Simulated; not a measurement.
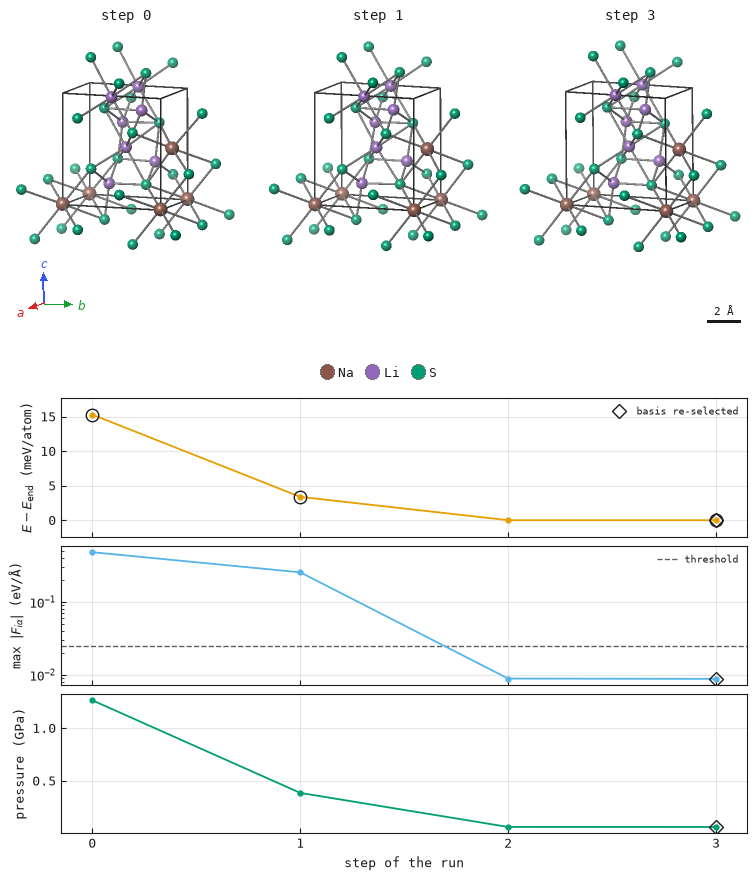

Frames of a relaxation of a crystal of NaLi3S2 (a generated structure, set up in P1) (coarse preliminary run), marked on the history of the run. Style: ball-and-stick. Shown: the cell of the calculation, slightly off an axis.

These are results of DFT PBE, scalar-relativistic, plane waves, PAW, not measurements.

The input:
```yaml
crystal:
  lattice:
    - [-2.0517395158, 3.5691300102, 0.0229172886]
    - [0.0359451266, 0.064345598, 6.6180450456]
    - [6.0316556225, 3.4977909224, 0.0665577315]
  atoms:
    - { symbol: Na, position: [0.9943103535, -0.0038126625, 0.0059661635] }
    - { symbol: Na, position: [0.5195309599, -0.0149023147, 0.5093120571] }
    - { symbol: Li, position: [-0.0024001614, 0.4984620119, -0.0108454117] }
    - { symbol: Li, position: [0.5040957788, 0.5099921439, 0.4949462446] }
    - { symbol: Li, position: [0.0179846866, 0.6742420147, 0.3285421582] }
    - { symbol: Li, position: [0.4839425817, 0.6646092832, 0.8298831502] }
    - { symbol: Li, position: [0.4960093864, 0.3350145015, 0.1606611448] }
    - { symbol: Li, position: [0.0121379232, 0.3414122407, 0.667179448] }
    - { symbol: S, position: [-0.0073740762, 0.286012031, 0.3355700257] }
    - { symbol: S, position: [0.5042765317, 0.2892788362, 0.8350225204] }
    - { symbol: S, position: [0.4875838354, 0.7103234083, 0.1667229749] }
    - { symbol: S, position: [-0.0100977996, 0.7093685057, 0.6770395243] }
basis:
  ecutwfc: 420
kpoints:
  mp_grid: { grid: [4, 2, 2] }
hamiltonian:
  xc: pbe
scf:
  occupations: { method: gaussian, width: 0.1 }
  lower_state_search: "off"
output:
  forces: true
  stress: true
  eigenvalues: true
relax:
  adjacent_minimum: "off"
  f_tol: 0.025
  max_steps: 60
  cell: { stress_tol: 0.25 }
```

Launched with:
```bash
dft run input.yaml --threads 1 --pin off --max-ram 2560MiB --backend cpu --events-out ev --progress --plain --runs-dir out
```

### Describe the path.

The atom that moves furthest relative to the cell is Na2 (0.14 Å along [−2 2 −1]). Largest moves by element: Na 0.14 Å, Li 0.11 Å, S 0.10 Å. Cell: a 4.117 → 4.082 Å (−0.8 %), b 6.618 → 6.714 Å (+1.4 %), c 6.973 → 7.054 Å (+1.2 %), α 88.9° → 90.1°, β 89.8° → 90.0°, γ 89.4° → 90.1°. Volume +1.8 %. Among the contacts that change: Li3–S12 2.563 → 2.765 Å, Li4–S11 2.624 → 2.769 Å, Na2–S12 2.882 → 3.020 Å, Li5–S11 2.247 → 2.381 Å. Among the angles between lasting bonds that change: S12–Li6–S12 123.7° → 117.8°, S9–Li5–S11 92.9° → 98.8°, S11–Li4–S12 100.5° → 94.8°. The space group, which depends on the tolerance, stays P1 (No. 1). Over 2 accepted moves (3 points after the start) the energy falls by 15.3 meV per atom. The largest force component goes from 0.48 to 0.0088 eV/Å. Pressure: 1.26 GPa at the start and 0.06 GPa at the end. The SCF was repeated once at an unchanged geometry on a basis and grid sized afresh for the cell, which shifted the energy by less than 0.05 meV per atom at most. The run took 12 s on 1 thread of AMD EPYC 9R45 96-Core Processor (Zen 5), on a shared host, peak memory 0.42 GiB. Energy changes below include the shifts from bases selected anew. From step 0 to 1: Na2 moves most (0.14 Å), volume +0.9 %, energy −11.9 meV per atom. From step 1 to 3: Li4 moves most (0.08 Å), volume +0.9 %, energy −3.4 meV per atom.

```
step  E − E(0), meV/atom  largest force component, eV/Å  pressure, GPa  volume, Å³/atom                      note
   0                0.00                         0.4848           1.26           15.829                          
   1              -11.90                         0.2565           0.38           15.966                          
   2              -15.28                         0.0089           0.06           16.112                          
   3              -15.29                         0.0088           0.06           16.112  same geometry, new basis
```
